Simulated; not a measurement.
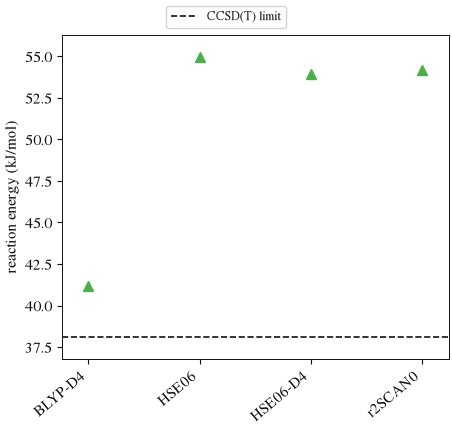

Electronic reaction energy of InHCl₂ ([Cl][InH][Cl]) + CH₇BOSi (BC(O)[SiH3]) → InH₂OCl ([OH][InH][Cl]) + CH₆BClSi (BC([SiH3])Cl) (SMILES in brackets) at several levels (functionals in def2-TZVPP unless a basis is named), isolated molecules at PBE0-D4 triple-zeta geometries, minima by their frequencies, no zero-point or thermal terms. The line is frozen-core CCSD(T) at the basis limit (MP2 extrapolated from triple and quadruple zeta, plus CCSD(T) less MP2 in a smaller set). No dispersion term is added to HSE06 and r2SCAN0. Core potentials past Kr.

> What range do the values span, the line included?

From 38.1 kJ/mol (CCSD(T) limit) to 55.0 kJ/mol (HSE06).

> Give the values.

```tsv
level	kJ/mol	less CCSD(T) limit
BLYP-D4	41.2	3.1
HSE06	55.0	16.8
HSE06-D4	53.9	15.8
r2SCAN0	54.2	16.0
CCSD(T) limit	38.1	0.0
```

Note: outer-core shells are correlated without core-valence functions, which makes the correlated values less sure; spin-orbit coupling is left out, and with In it can shift these values.
